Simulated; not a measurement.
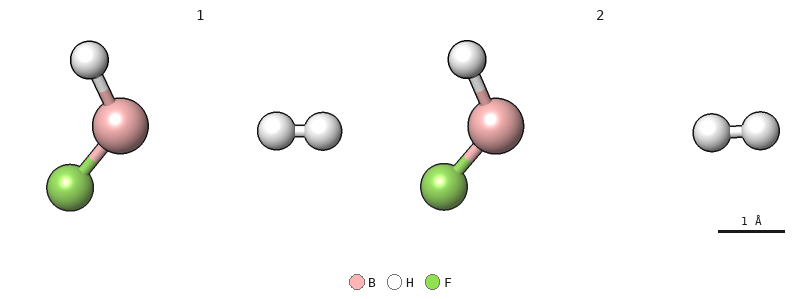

Two geometries of BH3F (multiplicity 2), drawn at one scale. One is the start of a relaxation, the other its converged end. A ball-and-stick model, seen at a tilt.

Level of theory: UKS PBE0/def2-mTZVP. Set-up: collinear spin; force threshold 0.03 eV/Å; at most 50 steps.

> Which geometry has the lower energy?

Structure 2 is the relaxed one. The run was meant to prepare an end point of a later path (reaction) calculation, from a guessed geometry; whether the relaxed structure still is that end point isn't judged here. The energy falls by 0.083 eV in 6 accepted moves (7 points after the start). Largest force component: 1.6 eV/Å at the start, 0.0032 eV/Å at the end. The line search rejected the trial step at point 3 of the run, counted from 0. The atom that moves furthest after the best rigid fit is an H atom (0.58 Å). Largest moves by element: H 0.58 Å, F 0.40 Å, B 0.38 Å. Among the contacts that change: H–H 0.712 → 0.745 Å. The run took 7.6 s on 1 thread of AMD EPYC 7R43 64-Core Processor (Zen 3) (shared host), peak memory 0.13 GiB.

Limits of the set-up: the start holds two separate molecules, 2.4 Å apart at their closest, whose relative position is a soft coordinate and is computed without a dispersion correction.
